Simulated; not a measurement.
**Zr2N(OH)2 MXene monolayer in a perpendicular field**

Aim: how the Zr2N(OH)2 MXene monolayer screens a field along its normal, and what the field does to its bands. A positive field points along +c.

Main program and level: unnamed code; plane-wave DFT, PBE-D3(BJ), built-in PAW, in the first sound run; inputs show where later runs differ.

### 1. The structure

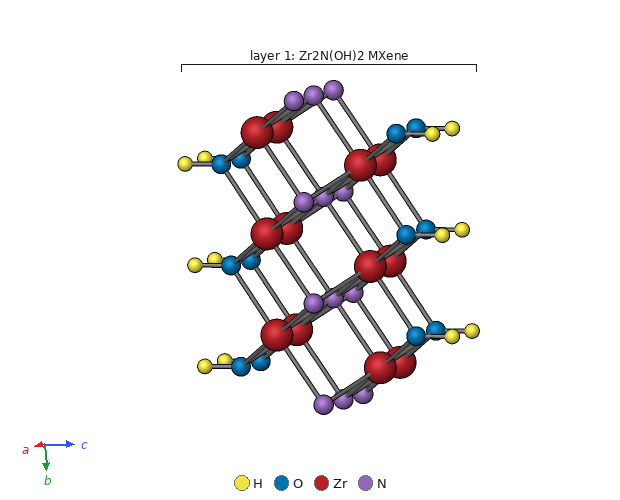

The starting structure, seen from the side, with the c axis across the page (hydrogen yellow, oxygen blue, zirconium red, nitrogen purple). 2×3×1 cells are drawn. Some periodic images of atoms are drawn too.

The cell holds 7 atoms: 2 H, 2 O, 2 Zr and 1 N. Its edges and angles: a = 3.217 Å, b = 3.217 Å, c = 44.985 Å, α = 90.0°, β = 90.0°, γ = 120.0°. Vacuum lies along c.

Structure file:

```cif
data_structure
_symmetry_space_group_name_H-M 'P 1'
_symmetry_Int_Tables_number 1
_cell_length_a 3.2175
_cell_length_b 3.2175
_cell_length_c 44.9846
_cell_angle_alpha 90.000
_cell_angle_beta 90.000
_cell_angle_gamma 120.000
_cell_volume 403.30
loop_
_atom_site_label
_atom_site_type_symbol
_atom_site_fract_x
_atom_site_fract_y
_atom_site_fract_z
_atom_site_occupancy
H1 H 0.33333 0.66667 0.42237 1
O2 O 0.33333 0.66667 0.44415 1
Zr3 Zr 0.66667 0.33333 0.47178 1
N4 N 0.00000 0.00000 0.50000 1
Zr5 Zr 0.33333 0.66667 0.52822 1
O6 O 0.66667 0.33333 0.55585 1
H7 H 0.66667 0.33333 0.57763 1
```

### 2. Relaxation

The starting cell is a guess, so the in-plane lattice and the atoms are relaxed first, with the slab cut off from its images along the normal.

Contents of input.yaml:

```yaml
crystal:
  lattice:
    - [3.2175, 0.0, 0.0]
    - [-1.60875, 2.7864367367, 0.0]
    - [0.0, 0.0, 44.9846026417]
  atoms:
    - { symbol: H, position: [0.3333333333, 0.6666666667, 0.4223667407] }
    - { symbol: O, position: [0.3333333333, 0.6666666667, 0.4441519726] }
    - { symbol: Zr, position: [0.6666666667, 0.3333333333, 0.4717783485], spin: 1.0 }
    - { symbol: "N", position: [0.0, 0.0, 0.5] }
    - { symbol: Zr, position: [0.3333333333, 0.6666666667, 0.5282216515], spin: 1.0 }
    - { symbol: O, position: [0.6666666667, 0.3333333333, 0.5558480274] }
    - { symbol: H, position: [0.6666666667, 0.3333333333, 0.5776332593] }
  periodic: [true, true, false]
magnetization:
  spin_polarized: true
kpoints:
  mp_grid: { grid: [12, 12, 1] }
hamiltonian:
  xc: pbe
  dispersion: d3bj
scf:
  occupations: { method: fermi_dirac, width: 0.05 }
  convergence: { dr2_threshold: 1.0e-09 }
relax:
  f_tol: 0.004
  max_steps: 90
  cell: {}
output:
  write_potential: true
  write_density: true
  volumetric_format: npy
```

Started as:

```bash
dft run input.yaml --threads 4 --pin off --max-ram 6144MiB --backend cpu --events-out ev --progress --plain --runs-dir out
```

Numbers of over 12 decimals in the logs are rounded to 6 here.

The program printed:

```text
Warning: relax.cell: scf.convergence.dr2_threshold = 1e-9 eV is looser than the 2.42653890121e-10 eV advised for a relaxation that steers and ends on the stress (1e-10 eV for each atom of the cell: 7, times the square of relax.cell.stress_2d_tol = 0.05 N/m over 17.0 Å (the atoms' height at the walk's start and 5 Å past either face), 2.944e-2 GPa, over a crystal's default 0.05). What an SCF threshold leaves in a stress goes as its square root, and in the free energy as the threshold itself, and one threshold admits the most on a small cell: [figures from the program's tests cut] Set scf.convergence.dr2_threshold to 2.42653890121e-10 eV or tighter. [rest of the remark cut]
Engine: dft, x86_64-unknown-linux-gnu
Pseudopotentials: kind: paw
Pseudopotential: H, paw, valence charge 1, recommended cutoff 420 eV (normal), H.paw
Pseudopotential: O, paw, valence charge 6, recommended cutoff 420 eV (normal), O.paw
Pseudopotential: Zr, paw, valence charge 12, recommended cutoff 420 eV (normal), Zr.paw
Pseudopotential: N, paw, valence charge 5, recommended cutoff 420 eV (normal), N.paw
Functional definition: PBE
  parameter kappa = 0.804
  parameter beta = 0.066725
  exchange = pbe_x(kappa = kappa, mu = beta*pi^2/3)
  correlation = pbe_c(beta = beta)
Crystal: 7 atoms, lattice volume = 403.303 Å³
Basis set: ecut = 420 eV, 8011 PW (Γ), exchange–correlation on 48×48×640 points (8 copies of the dense FFT grid, shifted against one another)
Bands: 30, of which v1, the nominal top of the filled ones, is band 22 counted from 1 (21 counted from 0)
Symmetry: 12 space group operations
Space group: P-3m1 (ITA 164), of the structure as read, at distance tolerance 7.4e-5 Å
Magnetic group: BNS 164.85 (UNI 1315), of the structure as read, at distance tolerance 7.4e-5 Å
k-points: 19 of 144
Non-local potential: H, projectors of the file, l = 0: 2, l = 1: 1
Non-local potential: O, projectors of the file, l = 0: 2, l = 1: 2, l = 2: 1
Non-local potential: Zr, projectors of the file, l = 0: 3, l = 1: 2, l = 2: 2, l = 3: 2
Non-local potential: N, projectors of the file, l = 0: 2, l = 1: 2, l = 2: 1
PAW form: soft (Blöchl's): semilocal exchange-correlation on the pseudo side does not see the compensation charge
PAW one-centre angular grid: H, 110 points (default); XC on 64 Gauss nodes
PAW one-centre angular grid: O, 110 points (default); XC on 64 Gauss nodes
PAW one-centre angular grid: Zr, 590 points (default); XC on 64 Gauss nodes
PAW one-centre angular grid: N, 110 points (default); XC on 64 Gauss nodes
Initial density: superposition of atomic densities (neutral atoms: chi_scale 0, normalization atom)
Starting moments: Σ|m| = 2 μB on 2 of 7 sites
Initial wavefunctions: pseudopotential atomic-orbital guess
Functional: x = pbe(κ = 0.804, μ = 0.219515), c = pbe(β = 0.066725)
SCF iter   1: F=—  HF=-9932.311023 eV  |F-HF|=—  |Δ(HF+E_count)|=         —  Δρ=3.24e-2 (↑3.24e-2 ↓3.21e-2)  dr2=2.68e1  dr2_m=1.45e-1  M=0.661 μB ∫|m|=0.756 μB  β_m=0.30  ethr=3.10e-3  ⟨swp⟩=16.3  Hψ=8472  notcnv=0  defer=3
Mixer restart at iter 1: flushing history
preconditioner: auto → LDOS  [metal: Δε(μ)=0.048 eV  Ē_g=11.565 eV  σ=0.050 eV  W_gap=0.24  n_scr=26 (ndim 8)  ℏωp=8.9 eV  f_vac=0.785  D(μ)=1.66/eV (n_scr^D=12)]
spin=Collinear: LDOS preconditioning applied to the charge; magnetization (m = ρ↑ − ρ↓) channel mixes plain (no charge-response kernel on spin).
SCF iter   2: F=—  HF=-9926.392716 eV  |F-HF|=—  |Δ(HF+E_count)|=    5.92e0  Δρ=1.54e-2 (↑1.54e-2 ↓1.46e-2)  dr2=5.97e0  dr2_m=9.59e-2  M=0.471 μB ∫|m|=0.587 μB  β_m=0.40  ethr=3.10e-3  ⟨swp⟩=5.3  Hψ=3079  notcnv=0  defer=83
SCF iter   3: F=—  HF=-9925.951262 eV  |F-HF|=—  |Δ(HF+E_count)|=   4.41e-1  Δρ=9.11e-3 (↑9.11e-3 ↓6.33e-3)  dr2=7.82e0  dr2_m=2.88e-2  M=0.318 μB ∫|m|=0.424 μB  β_m=0.51  ethr=3.10e-3  ⟨swp⟩=7.6  Hψ=3596  notcnv=0  defer=85
SCF iter   4: F=—  HF=-9925.627518 eV  |F-HF|=—  |Δ(HF+E_count)|=   3.24e-1  Δρ=5.68e-3 (↑5.68e-3 ↓4.15e-3)  dr2=2.13e0  dr2_m=1.53e-2  M=0.238 μB ∫|m|=0.339 μB  β_m=0.68  ethr=3.10e-3  ⟨swp⟩=4.4  Hψ=2221  notcnv=0  defer=63
SCF iter   5: F=—  HF=-9925.553698 eV  |F-HF|=—  |Δ(HF+E_count)|=   7.38e-2  Δρ=2.43e-3 (↑2.43e-3 ↓1.31e-3)  dr2=3.43e-1  dr2_m=3.35e-3  M=0.123 μB ∫|m|=0.179 μB  β_m=0.63  ethr=3.10e-3  ⟨swp⟩=4.8  Hψ=2467  notcnv=0  defer=73
SCF iter   6: F=—  HF=-9925.553326 eV  |F-HF|=—  |Δ(HF+E_count)|=   3.73e-4  Δρ=7.06e-4 (↑7.06e-4 ↓5.45e-4)  dr2=4.12e-2  dr2_m=9.06e-4  M=0.049 μB ∫|m|=0.085 μB  β_m=0.82  ethr=7.97e-4  ⟨swp⟩=5.4  Hψ=2479  notcnv=0  defer=67
SCF iter   7: F=—  HF=-9925.551526 eV  |F-HF|=—  |Δ(HF+E_count)|=         —  Δρ=6.00e-4 (↑3.58e-4 ↓6.00e-4)  dr2=2.59e-2  dr2_m=7.77e-5  M=0.004 μB ∫|m|=0.009 μB  β_m=0.82  ethr=9.58e-5  ⟨swp⟩=5.9  Hψ=2863  notcnv=0  defer=62
SCF iter   8: F=—  HF=-9925.552063 eV  |F-HF|=—  |Δ(HF+E_count)|=   5.37e-4  Δρ=1.29e-4 (↑1.29e-4 ↓1.07e-4)  dr2=1.24e-3  dr2_m=4.40e-6  M=0.004 μB ∫|m|=0.008 μB  β_m=0.81  ethr=6.03e-5  ⟨swp⟩=3.8  Hψ=2109  notcnv=0  defer=74
SCF iter   9: F=—  HF=-9925.552080 eV  |F-HF|=—  |Δ(HF+E_count)|=   1.72e-5  Δρ=9.83e-5 (↑5.92e-5 ↓9.83e-5)  dr2=1.07e-3  dr2_m=8.56e-6  M=0.003 μB ∫|m|=0.005 μB  β_m=0.91  ethr=2.88e-6  ⟨swp⟩=4.3  Hψ=2303  notcnv=0  defer=59
SCF iter  10: F=—  HF=-9925.552340 eV  |F-HF|=—  |Δ(HF+E_count)|=   2.59e-4  Δρ=6.27e-5 (↑6.27e-5 ↓3.17e-5)  dr2=6.09e-5  dr2_m=4.38e-6  M=0.002 μB ∫|m|=0.004 μB  β_m=0.85  ethr=2.50e-6  ⟨swp⟩=3.3  Hψ=1768  notcnv=0  defer=60
SCF iter  11: F=—  HF=-9925.552384 eV  |F-HF|=—  |Δ(HF+E_count)|=   4.45e-5  Δρ=2.36e-5 (↑1.70e-5 ↓2.36e-5)  dr2=1.17e-5  dr2_m=4.92e-7  M=0.002 μB ∫|m|=0.003 μB  β_m=0.84  ethr=1.42e-7  ⟨swp⟩=3.6  Hψ=2322  notcnv=0  defer=59
SCF iter  12: F=—  HF=-9925.552389 eV  |F-HF|=—  |Δ(HF+E_count)|=   4.68e-6  Δρ=7.50e-6 (↑7.28e-6 ↓7.50e-6)  dr2=1.27e-6  dr2_m=2.65e-8  M=0.002 μB ∫|m|=0.002 μB  β_m=0.74  ethr=2.72e-8  ⟨swp⟩=3.5  Hψ=2189  notcnv=0  defer=59
SCF iter  13: F=—  HF=-9925.552389 eV  |F-HF|=—  |Δ(HF+E_count)|=   5.29e-7  Δρ=3.10e-6 (↑2.27e-6 ↓3.10e-6)  dr2=1.30e-7  dr2_m=1.60e-8  M=0.002 μB ∫|m|=0.002 μB  β_m=0.86  ethr=2.95e-9  ⟨swp⟩=3.6  Hψ=2286  notcnv=0  defer=59
SCF iter  14: F=—  HF=-9925.552390 eV  |F-HF|=—  |Δ(HF+E_count)|=   2.87e-7  Δρ=1.76e-6 (↑1.76e-6 ↓1.29e-6)  dr2=1.86e-8  dr2_m=3.97e-9  M=0.001 μB ∫|m|=0.001 μB  β_m=0.82  ethr=3.03e-10  ⟨swp⟩=3.7  Hψ=2491  notcnv=0  defer=59
[...]
relax step   7: F+E_penalty+E_count = -9925.75572806 eV  Δ(F+E_penalty+E_count) = -8.359e-6 eV  max|allowed force component| = 2.046e-5 eV/Å  Δτ_max = 0.0001 Å  P = +0.000 N/m  Ω = 409.963 Å³  energy of the carried Pulay correction = -4.180e-3 eV  fix = [c, alpha, beta]  reactions: c +0.000 N/m  (6 SCF iters, accepted)
[...]
relax step   8: F+E_penalty+E_count = -9925.76046355 eV  Δ(F+E_penalty+E_count) = -4.735e-3 eV  max|allowed force component| = 1.175e-3 eV/Å  Δτ_max = 0.0000 Å  P = +0.106 N/m  Ω = 409.963 Å³  fix = [c, alpha, beta]  reactions: c +0.000 N/m  stress off target by 1.06e-1 N/m on what of the cell is left free  SCF on the basis re-selected at this cell (its energy is not comparable with the rows above)  (10 SCF iters)
[...]
relax step   9: F+E_penalty+E_count = -9925.76028426 eV  Δ(F+E_penalty+E_count) = +1.793e-4 eV  max|allowed force component| = 3.022e-3 eV/Å  Δτ_max = 0.0014 Å  P = +0.042 N/m  Ω = 410.293 Å³  energy of the carried Pulay correction = -2.099e-4 eV  fix = [c, alpha, beta]  reactions: c +0.000 N/m  (8 SCF iters, accepted)
iter 1 solved again at ethr=1.66e-7 eV; its pass at ethr=3.10e-3 eV (dr2=7.12e-5 eV) is discarded
SCF iter   1: F=—  HF=-9925.760566 eV  |F-HF|=—  |Δ(HF+E_count)|=         —  Δρ=1.64e-6 (↑1.64e-6 ↓1.64e-6)  dr2=6.69e-9  dr2_m=2.50e-12  M=-0.000 μB ∫|m|=0.000 μB  β_m=0.65  ethr=1.66e-7  ⟨swp⟩=6.6  Hψ=13350  notcnv=0
eigensolver tolerance schedule: the retry pair's looser diagonalisation over-reported the residual by 10636.20 of it (diagonalisation noise at 1.32 of the residual, at the tolerance the schedule requests for it); recorded, not acted on — ethr = c·dr2/N_el stays at c = 1.0e-1
preconditioner: auto → LDOS  [metal: Δε(μ)=0.102 eV  Ē_g=9.420 eV  σ=0.050 eV  W_gap=0.45  n_scr=22 (ndim 8)  ℏωp=8.8 eV  f_vac=0.789  D(μ)=1.94/eV (n_scr^D=12)]
spin=Collinear: LDOS preconditioning applied to the charge; magnetization (m = ρ↑ − ρ↓) channel mixes plain (no charge-response kernel on spin).
SCF iter   2: F=—  HF=-9925.760493 eV  |F-HF|=—  |Δ(HF+E_count)|=   7.26e-5  Δρ=7.26e-7 (↑7.26e-7 ↓7.24e-7)  dr2=5.95e-9  dr2_m=4.46e-13  M=-0.000 μB ∫|m|=0.000 μB  β_m=0.50  ethr=1.56e-11  ⟨swp⟩=6.2  Hψ=4470  notcnv=0
SCF iter   3: F=—  HF=-9925.760495 eV  |F-HF|=—  |Δ(HF+E_count)|=   1.63e-6  Δρ=3.76e-7 (↑3.76e-7 ↓3.75e-7)  dr2=3.84e-10  dr2_m=2.16e-13  M=-0.000 μB ∫|m|=0.000 μB  β_m=0.58  ethr=1.38e-11  ⟨swp⟩=2.5  Hψ=1646  notcnv=0
SCF iter   4: F=-9925.760497 eV  HF=-9925.760497 eV  |F-HF|=1.59e-7  |Δ(HF+E_count)|=   2.15e-6  Δρ=9.31e-8 (↑9.31e-8 ↓9.29e-8)  dr2=9.09e-11  dr2_m=1.83e-14  M=-0.000 μB ∫|m|=0.000 μB  ethr=1.00e-12  ⟨swp⟩=15.6  Hψ=9566  notcnv=0
the starting moments were not kept: the SCF closed with an absolute magnetisation of 4.8e-7 μB, where they sum to 2 μB in size (2 sites). That is at most 0.1 of that sum. Measured as dr2_m measures the in/out step, that magnetisation stands 7.8e-15 eV from none, at or under the dr2_threshold of 1.0e-9 eV: it is no larger than a step whose dr2_m would equal this threshold.
SCF 10 converged in 4 iterations: F = -9925.760497 eV  dr2 = 9.09e-11
relax step  10: F+E_penalty+E_count = -9925.76049729 eV  Δ(F+E_penalty+E_count) = -2.130e-4 eV  max|allowed force component| = 2.983e-3 eV/Å  Δτ_max = 0.0000 Å  P = +0.044 N/m  Ω = 410.293 Å³  fix = [c, alpha, beta]  reactions: c +0.000 N/m  stress off target by 4.42e-2 N/m on what of the cell is left free  SCF on the basis re-selected at this cell (its energy is not comparable with the rows above)  (4 SCF iters)
basis re-selected at this cell: Δ(F+E_penalty+E_count) = -2.130e-4 eV, ΔP = +0.002 N/m vs the last step (what re-selecting the basis moved, of the pressure what is left beyond the Pulay correction that the steps carried, after the strain that the cell walked since its last selection, with what the two solves' SCF thresholds leave and, on support functions, any second-order correction that the steps lacked; it is no m [...]
WARN: The output density's exchange-correlation potential varies sharply where the density is thin. Do not read a vacuum level from v_tot or v_xc, or from such a field of the output density. On a cell that repeats whose density bears no net charge and no dipole along the vacuum's axis use v_es (v_loc + v_h of the components); under efield.dipole_correction with no amplitude use v_es + v_field, which holds any externa [...]
SCF converged after 4 iterations
Magnetization: -0.0000 μB (21.5000 up, 21.5000 down)
Absolute magnetization: 0.0000 μB (∫|ρ↑−ρ↓|, with the PAW one-centre terms)
Spin contamination: 0.0000 ħ² per cell (⟨S²⟩ above its minimum at these occupations)
Per-site moments (μB) at R_I (Å): [(-3.928490246989538e-9, 0.402738), (-3.712805307260344e-9, 0.402738), (-7.653221862336037e-9, 0.921370), (-2.485571855367283e-8, 0.921370), (-7.65322185307873e-9, 0.921370), (-3.712805309567375e-9, 0.402738), (-3.928490247357196e-9, 0.402738)]
Free energy (F): -9925.760497 eV
Harris-Foulkes:  -9925.760497 eV  (|F-HF|=1.59e-7)
Internal energy: -9925.744205 eV  (E = F + TS)
E sigma→0 (E₀):  -9925.752351 eV
Entropy (-TS):   -0.016292 eV (-2.327 meV/atom)
Fermi energy:    -2.374408 eV
--- Per-component energies (eV) ---
  E_band       = -884.607647
  E_kinetic    = 1184.194023
  E_local      = -169204.954209  (includes V_loc(G=0)·N_el)
  E_nonlocal   = 302.521496
  E_hartree    = 83879.942985
  E_xc         = -552.038261
  E_vxc        = -673.992074  (∫ρ·V_xc dr)
  E_paw        = -6352.579526  (= ΣΔE_a)
  E_vpaw       = -252.267480  (= ΣTr[D̂ρ^β])
  E_aug_tail   = 0.002707  (compensation charges beyond the density's cutoff)
  E_ewald      = 80818.407510
  E_disp       = -1.240930  (pairwise vdW)
  E_smearing   = -0.016292  (= −TS)
  E_closure    = -0.000000  (closes the sum)
  Σ components = -9925.760497   (vs F -9925.760497, Δ=0.00e0)
--- Forces (eV/Å), atoms counted from 1 ---
  atom   1  H      0.00000000     0.00000000     0.00118531
  atom   2  O     -0.00000000     0.00000000    -0.00168487
  atom   3  Zr    -0.00000000    -0.00000000    -0.00298259
  atom   4  N      0.00000000     0.00000000     0.00000000
  atom   5  Zr     0.00000000     0.00000000     0.00298259
  atom   6  O      0.00000000    -0.00000000     0.00168487
  atom   7  H     -0.00000000    -0.00000000    -0.00118531
  max |Σ_I F_I| component: 9.25e-18 eV/Å
--- 2D stress c σ (N/m, compression-positive) ---
        0.044168      -0.000000       0.000000
       -0.000000       0.044168       0.000000
        0.000000       0.000000       0.000000
  P = ½ c Tr σ = 0.0442 N/m
--- Band table (eV; the first three rows and the last of 38) ---
  k-point 0 ↑: bands = [... 18 lower, -6.9405, -6.9405, -2.8669, -2.6749, -2.6749, -2.5209, -2.5022, -1.3012, ... 4 higher]
  k-point 1 ↑: bands = [... 18 lower, -7.2180, -7.0130, -3.0266, -2.7530, -2.5183, -2.4511, -2.3486, -0.9851, ... 4 higher]
  k-point 2 ↑: bands = [... 18 lower, -7.8164, -7.1639, -3.6775, -2.4578, -2.2275, -2.0790, -1.9229, -0.7295, ... 4 higher]
  k-point 18 ↓: bands = [... 18 lower, -7.9201, -7.7833, -2.2351, -2.2351, -2.0781, 0.0338, 0.2375, 0.2375, ... 4 higher]
  the weakly bound empty levels are not read free of the cell's end (no_gap_told)
--- Relaxed structure (8 steps of the walk, 8 accepted, 2 SCFs on fresh bases) ---
  F+E_penalty+E_count = -9925.76049729 eV   max|allowed force component| = 2.983e-3 eV/Å   (the final SCF, on the basis selected at the relaxed cell)
  cell:  # Å, volume = 410.2929 Å³
    - [3.245262, 0, 0]
    - [-1.622631, 2.810479, 0]
    - [0, 0, 44.9846026417]
  atoms:
    - { symbol: H, position: [0.333333, 0.666667, 0.421295] }
    - { symbol: O, position: [0.333333, 0.666667, 0.442999] }
    - { symbol: Zr, position: [0.666667, 0.333333, 0.472970] }
    - { symbol: N, position: [0, 0, 0.5] }
    - { symbol: Zr, position: [0.333333, 0.666667, 0.527030] }
    - { symbol: O, position: [0.666667, 0.333333, 0.557001] }
    - { symbol: H, position: [0.666667, 0.333333, 0.578705] }
```

It took 2.6 min on 4 threads of Intel Xeon Platinum 8259CL at 2.50GHz (Skylake/Cascade Lake), shared host; peak memory 1.2 GiB; 9.6 min of CPU time.

Relaxation path:

```tsv
step	energy less that of the first step (eV)	largest force component (eV/Å)	volume (Å³)
1	0.0000	2.2935	403.30
2	-0.1135	1.4772	412.77
3	-0.1995	0.2185	411.75
4	-0.2034	0.0830	409.15
5	-0.2033	0.0214	410.03
6	-0.2033	0.0062	409.98
7	-0.2033	0.0000	409.96
8*	-0.2081	0.0012	409.96
9	-0.2079	0.0030	410.29
10*	-0.2081	0.0030	410.29
```

Relaxation steps marked * repeat the geometry before them on a plane-wave basis chosen anew for their cell, so energy and pressure can jump there.

Forces are held to the 12 operations that the run works with; a distortion that breaks them can't arise in this run.

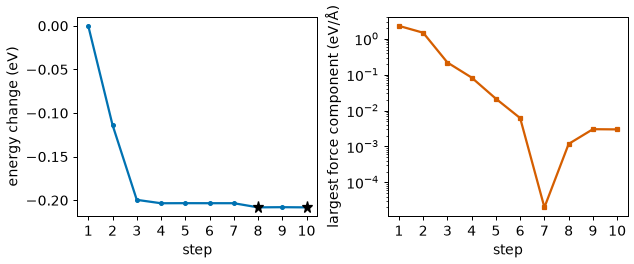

Energy and largest force along the relaxation. Stars mark steps on a basis chosen anew.

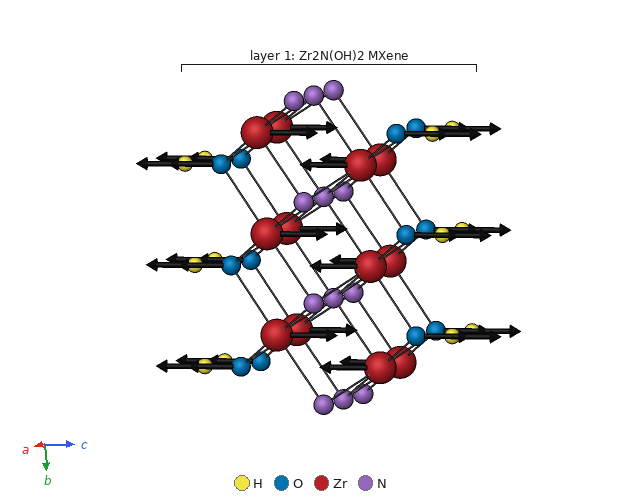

Displacements in the relaxation, exaggerated, measured against the changing cell; the longest in the cell stands for 0.05 Å. 2×3×1 cells are drawn. Some periodic images of atoms are drawn too.

```tsv
cell as run	before	after	change
a (Å)	3.217	3.245	+0.9 %
b (Å)	3.217	3.245	+0.9 %
```

The atoms that moved most (Å, along periodic axes as changes of fractional coordinates times the final cell, across vacuum about the mean position):

```tsv
atom	dx	dy	dz	length
Zr5	0.000	0.000	-0.054	0.054
Zr3	0.000	0.000	0.054	0.054
O2	0.000	0.000	-0.052	0.052
O6	0.000	0.000	0.052	0.052
H1	0.000	0.000	-0.048	0.048
H7	0.000	0.000	0.048	0.048
```

The relaxed structure:

```cif
data_structure
_symmetry_space_group_name_H-M 'P 1'
_symmetry_Int_Tables_number 1
_cell_length_a 3.2453
_cell_length_b 3.2453
_cell_length_c 44.9846
_cell_angle_alpha 90.000
_cell_angle_beta 90.000
_cell_angle_gamma 120.000
_cell_volume 410.29
loop_
_atom_site_label
_atom_site_type_symbol
_atom_site_fract_x
_atom_site_fract_y
_atom_site_fract_z
_atom_site_occupancy
H1 H 0.33333 0.66667 0.42130 1
O2 O 0.33333 0.66667 0.44300 1
Zr3 Zr 0.66667 0.33333 0.47297 1
N4 N 0.00000 0.00000 0.50000 1
Zr5 Zr 0.33333 0.66667 0.52703 1
O6 O 0.66667 0.33333 0.55700 1
H7 H 0.66667 0.33333 0.57870 1
```

This step gave:

```
energy at zero smearing : -9925.7524 eV
```

The lattice constant a goes from 3.217 to 3.245 Å.

(Continued in part 2 of 3.)

[Logs are printed without paths, hosts, clocks, repeated set-up lines and the standing remarks that a program may print on its own settings, such as how far it seeks lower states.]

[Hosts, paths, dates, database ids (printed as entryN), source tags and the programs' standing remarks are cut or masked in the printed files.]

[Maps of the electrostatic potential energy from the program leave out the sawtooth potential of an applied field or a dipole correction, so their vacuum need not be flat; planar profiles and work functions include it.]
